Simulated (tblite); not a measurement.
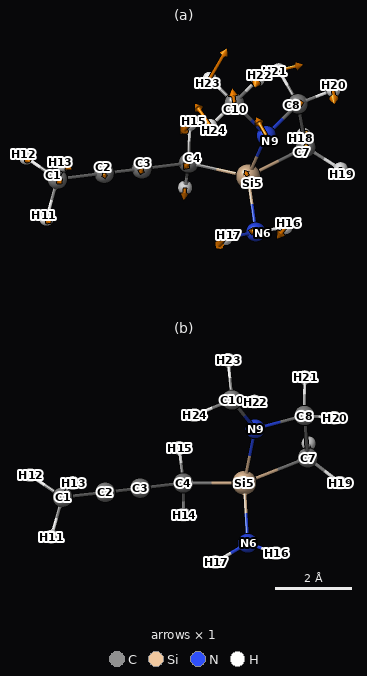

The structure of C$_{7}$H$_{14}$N$_{2}$Si before (top) and after (bottom) a relaxation, at one scale. The orange arrows give the displacements, at their true length.

Style: ball-and-stick. Shown from a free direction.

All numbers below come from GFN2-xTB geometry optimisation, gas phase (tblite 0.8.0). 

Q: What changed between the two?

A: Over 157 geometry steps the energy falls by 90.9 kJ/mol. The largest move after the best rigid fit is that of H23, 1.00 Å. Largest moves by element: H 1.00 Å, N 0.65 Å, C 0.43 Å, Si 0.20 Å. Some distances before and after: C4–Si5 1.834 → 1.908 Å, Si5–N6 1.673 → 1.725 Å, C3–C4 1.492 → 1.443 Å, Si5–C7 1.860 → 1.908 Å. Bond angles that change, for instance: N6–Si5–N9 101.1° → 123.0°, C4–Si5–N6 119.8° → 104.2°, Si5–N6–H16 106.6° → 121.1°. Groups turn about C7–C8 by about 25°.

Timing: the GFN2-xTB geometry optimisation behind this (24 atoms in its input) took 7.5 s of wall time on one thread of Intel Xeon at 2.5 GHz, with a peak memory of 0.18 GiB. The host was shared with other jobs, which can slow a run.
